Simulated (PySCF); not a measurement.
**C$_{3}$H$_{10}$AsCu (SMILES [H][Cu]<-[As](C)(C)C): density, localisation and related maps**

```xyz
15

Cu    0.0276   -0.0168   -2.7107
As   -0.0022   -0.0079   -0.3901
C     1.3309   -1.0995    0.5113
C     0.2722    1.7030    0.4913
C    -1.6285   -0.6143    0.4861
H     1.2182   -1.0342    1.6032
H     2.3342   -0.7549    0.2235
H     1.2188   -2.1449    0.1916
H     1.2389    2.1196    0.1763
H    -0.5206    2.3999    0.1852
H     0.2608    1.5886    1.5851
H    -2.4654    0.0272    0.1763
H    -1.8472   -1.6447    0.1730
H    -1.5215   -0.5766    1.5799
H     0.0511   -0.0205   -4.2380
```

Geometry: PBE0-D3(BJ)/def2-SVP.

Level of theory: PySCF 2.14.0, CAM-B3LYP/def2-SVPD, SCF density, gas phase.

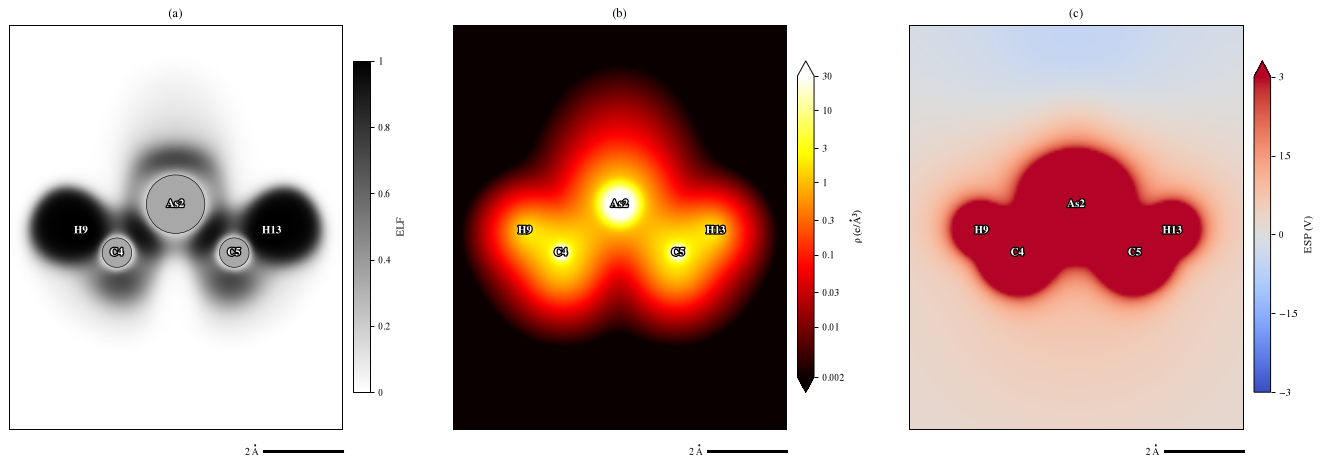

Figure 1. (a) ELF; (b) electron density; (c) electrostatic potential on the plane of atoms C4, As2 and C5. Grey discs cover the atomic cores in the ELF map.

What does the map show?

The plane passes through As, C and H nuclei.
C–As (1.94 Å): ρ is about 0.98 e/Å³ halfway; the ELF peaks at about 0.95 between the atoms (a shared electron pair).
C–H (1.10 Å): ρ is about 1.9 e/Å³ halfway; the ELF climbs to about 1 towards the hydrogen, as it does in any bond to H: an ordinary covalent bond to hydrogen.
In this plane, outside the dense part of the molecule, the potential is most negative (−0.5 V) near H15, which lies off the plane.

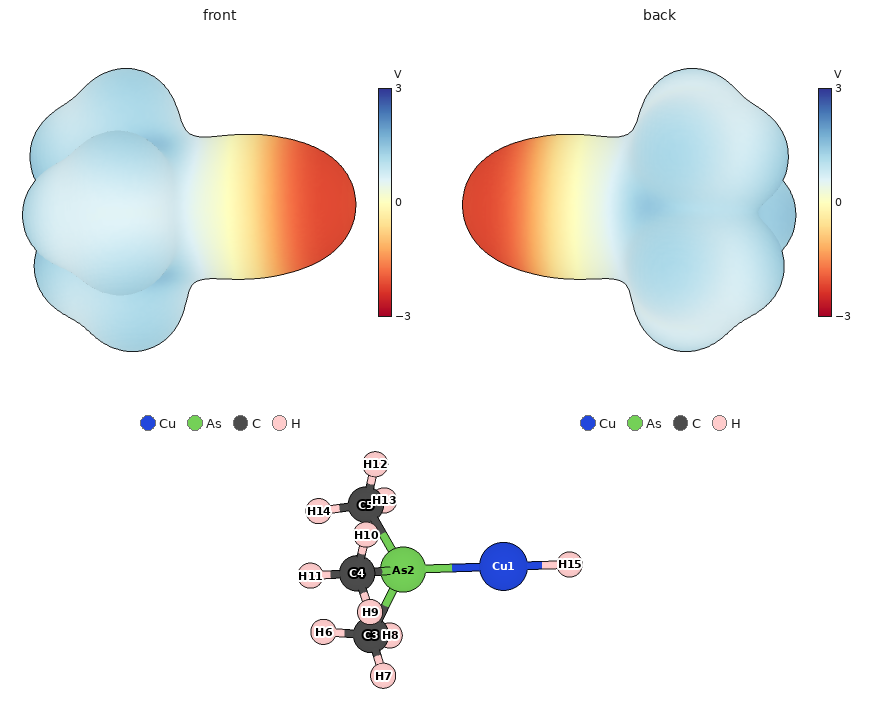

Figure 2. The electrostatic potential painted on the density surface at 0.002 e/bohr³, seen from the front and from behind; the colour scale runs from red (negative) to blue (positive). The bare structure is drawn below in the same view.

Which sites attract a positive test charge, and which a negative one?

A positive charge is drawn to the negative regions and a negative charge to the positive ones. The most negative region (about −2.1 V, or −48 kcal/mol for a unit charge) lies over H15, the most positive (about +1.4 V, or +32 kcal/mol for a unit charge) over As2, H6, H11 and H14.

Time and hardware: a run of the TDDFT CAM-B3LYP/def2-SVPD calculation behind this (15 atoms in its input) took 2 min (wall time) on one thread of Arm Neoverse V1, with a peak memory of 1.3 GiB. The host was shared, so the time is rough.
